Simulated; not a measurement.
System: Sr$_{2}$VAuC$_{6}$N$_{6}$, space group Fm-3m (No. 225), 16 atoms in the cell.

```cif
data_structure
_symmetry_space_group_name_H-M 'P 1'
_symmetry_Int_Tables_number 1
_cell_length_a 7.9862
_cell_length_b 7.9862
_cell_length_c 7.9862
_cell_angle_alpha 60.000
_cell_angle_beta 60.000
_cell_angle_gamma 60.000
_cell_volume 360.17
loop_
_atom_site_label
_atom_site_type_symbol
_atom_site_fract_x
_atom_site_fract_y
_atom_site_fract_z
_atom_site_occupancy
Sr1 Sr 0.25000 0.25000 0.25000 1
Sr2 Sr 0.75000 0.75000 0.75000 1
V1 V 0.00000 0.00000 0.00000 1
C1 C 0.81786 0.18214 0.18214 1
C2 C 0.18214 0.81786 0.18214 1
C3 C 0.18214 0.18214 0.81786 1
C4 C 0.18214 0.81786 0.81786 1
C5 C 0.81786 0.18214 0.81786 1
C6 C 0.81786 0.81786 0.18214 1
Au1 Au 0.50000 0.50000 0.50000 1
N1 N 0.71333 0.28667 0.28667 1
N2 N 0.28667 0.71333 0.28667 1
N3 N 0.28667 0.28667 0.71333 1
N4 N 0.28667 0.71333 0.71333 1
N5 N 0.71333 0.28667 0.71333 1
N6 N 0.71333 0.71333 0.28667 1
```

Level of theory: DFT PBE, scalar-relativistic, plane waves, PAW, spin-polarised, 6×6×6 k mesh, 420 eV cutoff, Gaussian smearing of 0.1 eV.

What will the band structure look like? The path is Γ–X–U|K–Γ–L–W–X.

A metal: 1 spin-up and 1 spin-down bands cross the Fermi level along this path. At W the nearest levels lie 0.66 eV below and 0.20 eV above the Fermi level. 19 bands within 1.5 eV of the Fermi level are narrower than 0.3 eV along the path; they lie between −1.2 and 1.6 eV and signal localised states.

The structure is an invented one, so it need not be a known or stable phase. Spin-orbit coupling is left out, which matters for Au.

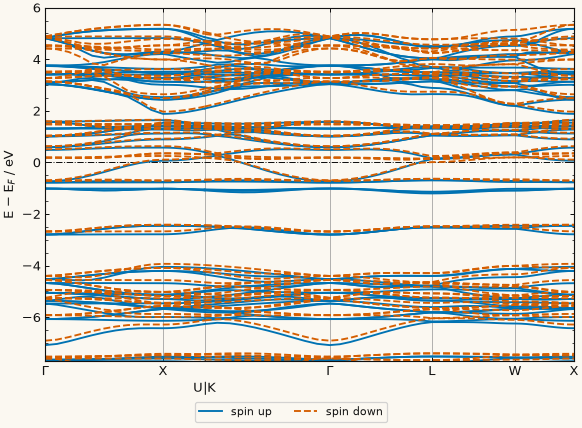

Band structure. Energies are counted from the Fermi level.

Run time: the run behind this (16 atoms in its input, 3 SCF iterations) took 4.3 min (wall time) on one thread of Intel Xeon Platinum 8259CL (Skylake/Cascade Lake), with a peak memory of 2 GiB. Command: `dft run input.yaml --threads 1 --pin off --max-ram 2560MiB --backend cpu --events-out ev --progress --plain --runs-dir out`. The host was shared, so the time is rough. The program was a development build.
